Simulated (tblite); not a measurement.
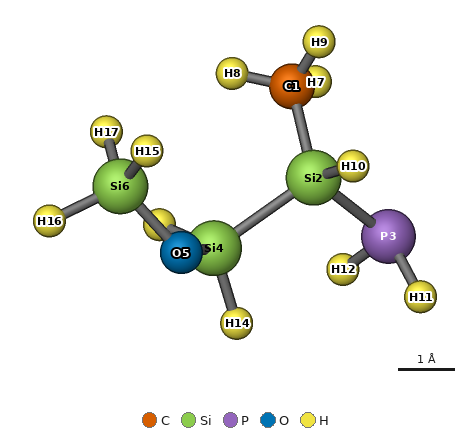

**Figure 1.** The structure as given in the input (ball-and-stick view, seen at a tilt; atoms are numbered from 1 in the order of the input). Bond lengths as drawn: C–H 1.11 to 1.12 Å, C–Si 1.87 Å, H–P 1.45 to 1.46 Å, H–Si 1.46 to 1.48 Å, O–Si 1.69 Å, P–Si 2.20 Å and Si–Si 2.23 Å.

CH11OPSi3: geometry relaxation (part 1 of 3)

CH11OPSi3, computed with GFN2-xTB geometry optimisation, gas phase (tblite 0.8.0).

The program's output
```
step      E/eV     max force
  0    -532.63697    2.268
  1    -532.89598    1.498
  2    -533.14231    1.039
  3    -533.27363    1.112
  4    -533.44784    0.722
  5    -533.49110    0.506
  6    -533.52499    0.403
  7    -533.54415    0.364
  8    -533.56071    0.343
  9    -533.58117    0.375
 10    -533.60533    0.396
 11    -533.62961    0.401
 12    -533.64766    0.298
 13    -533.65753    0.262
 14    -533.66403    0.237
 15    -533.67100    0.247
 16    -533.67787    0.194
 17    -533.68369    0.233
 18    -533.68917    0.203
 19    -533.69518    0.225
 20    -533.70241    0.281
 21    -533.71068    0.258
 22    -533.71803    0.266
 23    -533.72291    0.189
 24    -533.72656    0.135
 25    -533.73058    0.148
 26    -533.73553    0.198
 27    -533.74159    0.214
 28    -533.74707    0.177
 29    -533.75078    0.130
 30    -533.75370    0.117
 31    -533.75595    0.195
 32    -533.75823    0.165
 33    -533.76065    0.117
 34    -533.76321    0.087
 35    -533.76407    0.081
 36    -533.76584    0.093
 37    -533.76697    0.096
 38    -533.76824    0.080
 39    -533.76914    0.074
 40    -533.76990    0.070
 41    -533.77060    0.089
 42    -533.77139    0.092
 43    -533.77215    0.064
 44    -533.77275    0.060
 45    -533.77320    0.061
 46    -533.77363    0.077
 47    -533.77410    0.071
 48    -533.77448    0.094
 49    -533.77487    0.055
 50    -533.77518    0.041
 51    -533.77558    0.058
 52    -533.77595    0.060
 53    -533.77658    0.075
 54    -533.77715    0.078
 55    -533.77764    0.059
 56    -533.77800    0.059
 57    -533.77828    0.053
 58    -533.77863    0.053
 59    -533.77901    0.045
 60    -533.77960    0.065
 61    -533.78014    0.068
 62    -533.78098    0.074
 63    -533.78166    0.067
 64    -533.78212    0.041
 65    -533.78239    0.037
 66    -533.78263    0.044
 67    -533.78292    0.054
 68    -533.78335    0.059
 69    -533.78389    0.067
 70    -533.78435    0.062
 71    -533.78480    0.044
 72    -533.78519    0.039
 73    -533.78568    0.044
 74    -533.78634    0.073
 75    -533.78715    0.099
 76    -533.78804    0.087
 77    -533.78895    0.095
 78    -533.78977    0.091
 79    -533.79066    0.069
 80    -533.79175    0.058
 81    -533.79271    0.051
 82    -533.79214    0.174
 83    -533.79359    0.049
 84    -533.79391    0.043
 85    -533.79433    0.123
 86    -533.79527    0.050
 87    -533.79576    0.052
 88    -533.79704    0.085
 89    -533.79765    0.058
 90    -533.79803    0.065
 91    -533.79886    0.042
 92    -533.79916    0.040
 93    -533.79943    0.040
 94    -533.79962    0.035
 95    -533.79985    0.045
 96    -533.80012    0.048
 97    -533.80041    0.047
 98    -533.80068    0.039
 99    -533.80091    0.029
100    -533.80108    0.026
101    -533.80121    0.028
102    -533.80133    0.033
103    -533.80145    0.030
104    -533.80159    0.028
105    -533.80182    0.023
106    -533.80208    0.031
107    -533.80236    0.039
108    -533.80263    0.033
109    -533.80281    0.022
110    -533.80292    0.027
111    -533.80305    0.032
112    -533.80325    0.050
113    -533.80350    0.045
114    -533.80388    0.031
115    -533.80402    0.025
116    -533.80412    0.027
117    -533.80419    0.027
118    -533.80428    0.023
119    -533.80436    0.020
120    -533.80442    0.019
121    -533.80448    0.015
122    -533.80452    0.012
123    -533.80455    0.012
124    -533.80457    0.011
125    -533.80459    0.013
126    -533.80463    0.015
127    -533.80467    0.017
128    -533.80472    0.014
129    -533.80475    0.010
```

Trajectory as extended XYZ (Å, eV, eV/Å), 29 of the 130 frames kept, from step=0 to step=129
```
17
Properties=species:S:1:pos:R:3:forces:R:3 step=0 energy=-532.63697
C    -1.3731   -0.9809    1.4552   -0.3900  -0.5940   1.4730
Si   -1.1728    0.3831    0.1949    0.0140   0.7860   0.0830
P    -2.9397    0.3480   -1.1191   -1.6960   0.0710  -0.4110
Si    0.5959    0.0663   -1.1188    1.2610   0.8100  -0.9210
O     1.9188    1.0488   -0.7257   -0.2740  -2.0890   0.8400
Si    2.9759    0.4156    0.4269    0.2640   1.0760  -0.4360
H    -2.2680   -1.6073    1.2385    0.8870   0.1980   0.1430
H    -0.4455   -1.5814    1.5756   -0.8520   0.1440  -0.2170
H    -1.5604   -0.5328    2.4622    0.0840  -0.3880  -0.7060
H    -1.1588    1.6731    0.8846   -0.2210   0.2080   0.1030
H    -2.9483    1.6231   -1.8297    0.5490  -1.3590   0.1700
H    -2.7090   -0.6908   -2.1095    0.3280   1.2600   0.4310
H     0.8976   -1.3658   -1.1497    0.2940  -0.0560  -0.1120
H     0.1698    0.4332   -2.4806    0.4690   0.0710   0.0090
H     3.1411    1.4258    1.4904   -0.2990  -0.1580  -0.2690
H     4.2935    0.2237   -0.1890   -0.2250   0.0260  -0.1870
H     2.5760   -0.8697    0.9840   -0.1920  -0.0070   0.0070
17
Properties=species:S:1:pos:R:3:forces:R:3 step=5 energy=-533.49110
C    -1.3882   -0.9625    1.4947   -0.0380  -0.0370  -0.0230
Si   -1.2040    0.4238    0.1787   -0.4250   0.0170  -0.0230
P    -3.1534    0.3346   -1.0693    0.4140   0.0610   0.2310
Si    0.6080    0.0628   -1.1999   -0.3560  -0.0350   0.1830
O     1.9227    0.8505   -0.6484   -0.1150   0.0320  -0.1770
Si    3.0464    0.4366    0.4514   -0.0410  -0.1310   0.0090
H    -2.2101   -1.6278    1.2505   -0.1710   0.0580  -0.0010
H    -0.5107   -1.5988    1.5583    0.1530   0.1250   0.0180
H    -1.5732   -0.5508    2.4833   -0.0110  -0.0490  -0.0340
H    -1.2035    1.7196    0.9086   -0.1320  -0.1070  -0.0900
H    -2.8535    1.4447   -1.8382   -0.0070   0.0740   0.0620
H    -2.6472   -0.4966   -2.0617    0.0190  -0.0450   0.1380
H     0.9481   -1.3554   -1.1784    0.0670  -0.2080  -0.1780
H     0.2621    0.4743   -2.5470    0.3680   0.1830  -0.2950
H     3.0898    1.4511    1.4775   -0.0600   0.2700   0.0910
H     4.2927    0.2331   -0.2468    0.2680   0.0570  -0.2050
H     2.5671   -0.8270    0.9768    0.0680  -0.2650   0.2940
17
Properties=species:S:1:pos:R:3:forces:R:3 step=9 energy=-533.58117
C    -1.3986   -0.9673    1.4947   -0.0210   0.0540  -0.0720
Si   -1.2529    0.4247    0.1824    0.3570  -0.0990   0.0610
P    -3.1349    0.3448   -1.0373   -0.2740   0.0060  -0.1120
Si    0.5653    0.0518   -1.2016    0.1200  -0.0970  -0.1580
O     1.9054    0.8139   -0.6533   -0.0080  -0.1240   0.1280
Si    3.0488    0.4243    0.4497   -0.0300  -0.0820   0.0250
H    -2.2292   -1.6228    1.2540   -0.0420  -0.0790   0.0170
H    -0.4993   -1.5746    1.5553   -0.0050   0.0340  -0.0440
H    -1.5784   -0.5609    2.4822   -0.0460   0.0260   0.1020
H    -1.2383    1.7131    0.8984   -0.1160   0.0750   0.0210
H    -2.8419    1.4377   -1.8233    0.0060   0.1850   0.0610
H    -2.6339   -0.4833   -2.0256    0.0240  -0.1610   0.0890
H     0.9572   -1.3752   -1.2176   -0.1580   0.0990  -0.1380
H     0.3494    0.5069   -2.5863    0.2400   0.0200   0.1420
H     3.0705    1.4843    1.4706   -0.0450  -0.1330  -0.2640
H     4.3162    0.2495   -0.2781   -0.2320   0.0920   0.0980
H     2.5876   -0.8549    1.0259    0.2280   0.1850   0.0420
17
Properties=species:S:1:pos:R:3:forces:R:3 step=14 energy=-533.66403
C    -1.4193   -0.9655    1.4980    0.0290   0.0200   0.0410
Si   -1.2480    0.4190    0.1827   -0.1080   0.0780  -0.0690
P    -3.1634    0.3630   -1.0217    0.0920   0.0200  -0.0050
Si    0.5515    0.0248   -1.2422    0.0830   0.0620   0.0280
O     1.8797    0.7292   -0.6202    0.0160   0.0100   0.0610
Si    3.0470    0.3952    0.4544    0.0360   0.1260   0.0030
H    -2.2480   -1.6341    1.2639    0.1550   0.0200   0.0000
H    -0.4973   -1.5416    1.5415   -0.1080  -0.1000   0.0430
H    -1.5972   -0.5701    2.4958   -0.0070   0.0160  -0.0670
H    -1.3115    1.7203    0.8888    0.0520  -0.0320  -0.0200
H    -2.8268    1.4706   -1.7841   -0.0320  -0.0630   0.0080
H    -2.6184   -0.5068   -1.9545   -0.1180   0.0100  -0.0350
H     0.9189   -1.3939   -1.3138   -0.1570  -0.1470  -0.1000
H     0.5269    0.5593   -2.6043   -0.0410   0.0400  -0.0100
H     3.0316    1.5012    1.3959   -0.0130   0.1140   0.0640
H     4.2884    0.2935   -0.2973    0.0470  -0.0290  -0.0460
H     2.6789   -0.8523    1.1072    0.0750  -0.1460   0.1040
17
Properties=species:S:1:pos:R:3:forces:R:3 step=18 energy=-533.68917
C    -1.4145   -0.9530    1.4977    0.0170  -0.0690  -0.0550
Si   -1.2512    0.4276    0.1648    0.1180  -0.1260   0.1060
P    -3.1651    0.3683   -1.0167   -0.0700  -0.0210   0.0250
Si    0.5649    0.0198   -1.2506   -0.0830  -0.0400  -0.0340
O     1.8791    0.7112   -0.5922   -0.0190  -0.1180   0.0300
Si    3.0592    0.3989    0.4744    0.0380  -0.0250   0.0610
H    -2.2222   -1.6392    1.2634   -0.1500   0.0430  -0.0680
H    -0.5175   -1.5620    1.5498    0.1420   0.0680   0.0540
H    -1.6065   -0.5615    2.4929    0.0270   0.0500  -0.0520
H    -1.3182    1.7200    0.8832    0.0520   0.0020  -0.0250
H    -2.8299    1.4733   -1.7766   -0.0140  -0.0370  -0.0720
H    -2.6473   -0.5170   -1.9482   -0.0830   0.0380  -0.0610
H     0.8555   -1.4268   -1.3708   -0.0820   0.1120  -0.0300
H     0.5661    0.5849   -2.6057   -0.0350   0.0080   0.0610
H     3.0175    1.5328    1.3859    0.0280   0.0320   0.0490
H     4.2845    0.3001   -0.3098    0.0290  -0.0070   0.0180
H     2.7386   -0.8655    1.1484    0.0850   0.0900  -0.0070
17
Properties=species:S:1:pos:R:3:forces:R:3 step=23 energy=-533.72291
C    -1.4050   -0.9668    1.4885   -0.0180   0.0580   0.0090
Si   -1.2322    0.4072    0.1596   -0.1480   0.0640  -0.0990
P    -3.1815    0.3740   -0.9953    0.0750   0.0180  -0.0230
Si    0.5559    0.0068   -1.2692    0.0000   0.0410   0.0200
O     1.8684    0.6114   -0.5295   -0.0040  -0.1350   0.0070
Si    3.0915    0.4081    0.5159   -0.0050   0.0410  -0.0780
H    -2.2335   -1.6283    1.2393    0.0970  -0.0150   0.0480
H    -0.4990   -1.5628    1.5826   -0.0830   0.0220  -0.0290
H    -1.6123   -0.5344    2.4640   -0.0190  -0.0530   0.0010
H    -1.3084    1.7129    0.8608    0.0760  -0.0570  -0.0270
H    -2.8416    1.4576   -1.7870   -0.0370  -0.0230   0.0200
H    -2.7275   -0.5169   -1.9551   -0.0470  -0.0070   0.0280
H     0.7277   -1.4414   -1.4800    0.0620   0.0080  -0.0020
H     0.6246    0.6372   -2.5901   -0.0520   0.0460   0.0190
H     3.0077    1.5863    1.3804    0.0610  -0.1080  -0.0430
H     4.2881    0.3143   -0.3177    0.0280   0.0630   0.0720
H     2.8699   -0.8533    1.2229    0.0160   0.0380   0.0760
17
Properties=species:S:1:pos:R:3:forces:R:3 step=28 energy=-533.74707
C    -1.4104   -0.9516    1.4764   -0.0320  -0.0320   0.0190
Si   -1.2547    0.3984    0.1226    0.0810  -0.0390   0.0410
P    -3.2148    0.3880   -0.9764   -0.1560  -0.0060  -0.0070
Si    0.5328   -0.0051   -1.3020    0.0560  -0.0510   0.0510
O     1.8494    0.4150   -0.4560    0.0420  -0.0140  -0.0230
Si    3.1260    0.4028    0.5362   -0.0310  -0.1680   0.0450
H    -2.2174   -1.6357    1.2351   -0.0630  -0.0800  -0.0230
H    -0.5063   -1.5404    1.5928    0.0850   0.0250  -0.0710
H    -1.6345   -0.5255    2.4482   -0.0390   0.0730   0.0470
H    -1.2779    1.6943    0.8271    0.0360   0.0950   0.0140
H    -2.8621    1.4410   -1.7904   -0.0280   0.1070  -0.0550
H    -2.8230   -0.5232   -1.9368   -0.0030  -0.0870  -0.0110
H     0.6257   -1.4423   -1.6142    0.0630   0.0130  -0.0280
H     0.6968    0.7256   -2.5638   -0.0710   0.0290   0.0320
H     3.0166    1.6066    1.3446   -0.0260   0.1040   0.0310
H     4.3122    0.3726   -0.3049    0.0920   0.0280  -0.0750
H     3.0349   -0.8086    1.3516   -0.0080   0.0040   0.0130
17
Properties=species:S:1:pos:R:3:forces:R:3 step=32 energy=-533.75823
C    -1.4197   -0.9517    1.4757   -0.0070  -0.0070  -0.0180
Si   -1.2610    0.3916    0.1133   -0.1000   0.0440   0.0180
P    -3.2452    0.3953   -0.9790    0.1000   0.0350  -0.0210
Si    0.5314   -0.0153   -1.3043    0.0450  -0.0020   0.0270
O     1.8545    0.3263   -0.4320    0.0890  -0.0150   0.0130
Si    3.1425    0.3846    0.5466    0.0900   0.1380   0.0080
H    -2.2164   -1.6526    1.2329    0.0300   0.0070   0.0340
H    -0.4980   -1.5201    1.5818   -0.0370   0.0460   0.0130
H    -1.6504   -0.5129    2.4446    0.0020  -0.0470  -0.0650
H    -1.2462    1.6988    0.8120    0.0000  -0.0080  -0.0370
H    -2.8848    1.4509   -1.8018   -0.0520  -0.0660   0.0090
H    -2.8698   -0.5430   -1.9313   -0.0190   0.0580   0.0550
H     0.6059   -1.4376   -1.6697    0.0630  -0.0250  -0.0390
H     0.6946    0.7675   -2.5376   -0.0370   0.0010   0.0690
H     3.0225    1.6179    1.3314   -0.0500  -0.0700  -0.0860
H     4.3373    0.4038   -0.3024   -0.1020  -0.0310   0.0270
H     3.0956   -0.7913    1.4100   -0.0130  -0.0560  -0.0070
17
Properties=species:S:1:pos:R:3:forces:R:3 step=37 energy=-533.76697
C    -1.4287   -0.9496    1.4680    0.0090  -0.0130   0.0330
Si   -1.2726    0.3955    0.1142    0.0370   0.0180  -0.0870
P    -3.2525    0.4049   -0.9782    0.0200  -0.0020   0.0460
Si    0.5397   -0.0248   -1.2865    0.0220  -0.0400   0.0160
O     1.8818    0.3027   -0.4363   -0.0210  -0.0040  -0.0170
Si    3.1599    0.3827    0.5545   -0.0600  -0.0300  -0.0120
H    -2.2129   -1.6663    1.2403   -0.0150  -0.0100  -0.0470
H    -0.4979   -1.4981    1.5735    0.0360  -0.0270   0.0160
H    -1.6594   -0.5185    2.4366   -0.0290   0.0310   0.0390
H    -1.2305    1.7073    0.7999   -0.0290   0.0000  -0.0070
H    -2.9066    1.4473   -1.8161    0.0000   0.0080  -0.0210
H    -2.8820   -0.5403   -1.9205   -0.0060   0.0100   0.0200
H     0.6423   -1.4396   -1.6858    0.0180   0.0340   0.0040
H     0.6612    0.7829   -2.5073    0.0050   0.0150   0.0440
H     3.0118    1.6185    1.3187   -0.0270   0.0120  -0.0010
H     4.3412    0.4056   -0.3032    0.0090  -0.0330   0.0100
H     3.0981   -0.7981    1.4185    0.0320   0.0310  -0.0350
17
Properties=species:S:1:pos:R:3:forces:R:3 step=41 energy=-533.77060
C    -1.4312   -0.9472    1.4641    0.0150   0.0080   0.0110
Si   -1.2667    0.3924    0.0979   -0.0240  -0.0260   0.0820
P    -3.2593    0.4164   -0.9623    0.0000   0.0130  -0.0200
Si    0.5462   -0.0405   -1.2893   -0.0050   0.0380  -0.0090
O     1.8834    0.2404   -0.4184    0.0000  -0.0290   0.0180
Si    3.1631    0.3777    0.5626    0.0170   0.0250  -0.0210
H    -2.2102   -1.6710    1.2313    0.0500   0.0270  -0.0350
H    -0.4943   -1.4859    1.5815   -0.0200  -0.0230   0.0110
H    -1.6750   -0.5143    2.4305   -0.0190   0.0250  -0.0240
H    -1.2335    1.7060    0.7814    0.0040   0.0010  -0.0070
H    -2.9215    1.4434   -1.8240    0.0000   0.0040   0.0140
H    -2.9130   -0.5392   -1.9010   -0.0150  -0.0260   0.0070
H     0.6276   -1.4379   -1.7369    0.0350  -0.0180  -0.0010
H     0.6833    0.8163   -2.4725    0.0110   0.0130  -0.0040
H     2.9939    1.6304    1.2963   -0.0370  -0.0160  -0.0030
H     4.3411    0.4105   -0.2998    0.0070  -0.0220  -0.0060
H     3.1589   -0.7856    1.4487   -0.0180   0.0070  -0.0140
17
Properties=species:S:1:pos:R:3:forces:R:3 step=46 energy=-533.77363
C    -1.4305   -0.9430    1.4644   -0.0010  -0.0110  -0.0070
Si   -1.2677    0.3875    0.0981    0.0060   0.0430  -0.0630
P    -3.2693    0.4281   -0.9507    0.0220  -0.0200  -0.0060
Si    0.5483   -0.0468   -1.2915    0.0240  -0.0110   0.0010
O     1.8847    0.1707   -0.4000   -0.0050  -0.0030   0.0080
Si    3.1695    0.3752    0.5617   -0.0060  -0.0060  -0.0030
H    -2.1964   -1.6718    1.2131   -0.0210  -0.0180  -0.0010
H    -0.4944   -1.4786    1.5932    0.0150   0.0050   0.0470
H    -1.6970   -0.5055    2.4220   -0.0080  -0.0140   0.0030
H    -1.2335    1.7083    0.7648    0.0210   0.0170   0.0220
H    -2.9321    1.4415   -1.8286    0.0170  -0.0050   0.0160
H    -2.9429   -0.5452   -1.8787   -0.0210  -0.0110   0.0050
H     0.6380   -1.4338   -1.7782   -0.0070   0.0450   0.0060
H     0.7038    0.8515   -2.4424    0.0050  -0.0050  -0.0030
H     2.9645    1.6343    1.2745   -0.0170  -0.0030  -0.0110
H     4.3472    0.4094   -0.3007   -0.0030   0.0070  -0.0210
H     3.2008   -0.7699    1.4692   -0.0220  -0.0090   0.0070
17
Properties=species:S:1:pos:R:3:forces:R:3 step=51 energy=-533.77558
C    -1.4300   -0.9413    1.4604   -0.0070   0.0130  -0.0020
Si   -1.2632    0.3912    0.0892    0.0240  -0.0250   0.0470
P    -3.2720    0.4314   -0.9420   -0.0030  -0.0010   0.0330
Si    0.5558   -0.0486   -1.2957   -0.0060   0.0360   0.0220
O     1.8831    0.1194   -0.3812    0.0070   0.0000  -0.0060
Si    3.1731    0.3710    0.5622   -0.0130  -0.0270   0.0120
H    -2.1897   -1.6750    1.2000    0.0220  -0.0040   0.0010
H    -0.4931   -1.4705    1.6160   -0.0110   0.0260  -0.0170
H    -1.7156   -0.5036    2.4129   -0.0240   0.0050  -0.0130
H    -1.2276    1.7133    0.7595    0.0220  -0.0200  -0.0030
H    -2.9322    1.4376   -1.8258    0.0120  -0.0090  -0.0150
H    -2.9706   -0.5545   -1.8637    0.0040  -0.0050  -0.0130
H     0.6355   -1.4219   -1.8104   -0.0080  -0.0080  -0.0160
H     0.7274    0.8747   -2.4247    0.0140  -0.0050  -0.0060
H     2.9384    1.6369    1.2539    0.0070  -0.0020  -0.0090
H     4.3464    0.4124   -0.3081   -0.0250   0.0130  -0.0050
H     3.2272   -0.7605    1.4876   -0.0150   0.0130  -0.0100
17
Properties=species:S:1:pos:R:3:forces:R:3 step=55 energy=-533.77764
C    -1.4348   -0.9368    1.4579    0.0020   0.0090   0.0100
Si   -1.2541    0.3888    0.0867    0.0140   0.0080  -0.0260
P    -3.2756    0.4373   -0.9199    0.0160  -0.0040  -0.0180
Si    0.5682   -0.0444   -1.3015   -0.0430  -0.0360   0.0180
O     1.8811    0.0316   -0.3542   -0.0040  -0.0020  -0.0230
Si    3.1722    0.3580    0.5640   -0.0070   0.0140   0.0000
H    -2.1745   -1.6846    1.1809    0.0300  -0.0180   0.0010
H    -0.4918   -1.4445    1.6404   -0.0020  -0.0030   0.0010
H    -1.7554   -0.4981    2.3984   -0.0230   0.0050   0.0060
H    -1.2117    1.7143    0.7508    0.0270  -0.0210   0.0020
H    -2.9280    1.4221   -1.8236   -0.0040   0.0130  -0.0150
H    -3.0102   -0.5641   -1.8379    0.0140  -0.0010   0.0240
H     0.6272   -1.4002   -1.8685   -0.0170   0.0250  -0.0010
H     0.7767    0.9108   -2.3982    0.0130   0.0020   0.0160
H     2.9032    1.6378    1.2142    0.0070   0.0200   0.0230
H     4.3337    0.4268   -0.3196   -0.0120  -0.0090  -0.0070
H     3.2668   -0.7426    1.5203   -0.0130  -0.0030  -0.0100
17
Properties=species:S:1:pos:R:3:forces:R:3 step=60 energy=-533.77960
C    -1.4364   -0.9327    1.4589    0.0070  -0.0110  -0.0110
Si   -1.2463    0.3872    0.0838   -0.0070   0.0000   0.0190
P    -3.2697    0.4421   -0.9126   -0.0420   0.0230   0.0230
Si    0.5706   -0.0472   -1.2999    0.0030   0.0280  -0.0030
O     1.8827   -0.0075   -0.3494   -0.0090   0.0020   0.0040
Si    3.1667    0.3573    0.5652   -0.0080  -0.0150  -0.0010
H    -2.1533   -1.6970    1.1683   -0.0060  -0.0060   0.0000
H    -0.4904   -1.4279    1.6593    0.0090   0.0290   0.0410
H    -1.7881   -0.4931    2.3886    0.0060  -0.0250  -0.0110
H    -1.1859    1.7101    0.7495    0.0110  -0.0030   0.0030
H    -2.9269    1.4143   -1.8300    0.0110   0.0190  -0.0310
H    -3.0262   -0.5721   -1.8195    0.0360  -0.0210  -0.0030
H     0.6177   -1.3838   -1.8991   -0.0110  -0.0600  -0.0230
H     0.7991    0.9276   -2.3741    0.0020   0.0200  -0.0040
H     2.8854    1.6435    1.2015    0.0090  -0.0170   0.0080
H     4.3194    0.4287   -0.3300   -0.0020   0.0000   0.0120
H     3.2747   -0.7375    1.5295   -0.0100   0.0360  -0.0230
```

The GFN2-xTB geometry optimisation behind this (17 atoms in its input) took 1.2 s of wall time on one thread of Arm Neoverse V1, with a peak memory of 0.18 GiB. The host was shared with other jobs, which can slow a run.
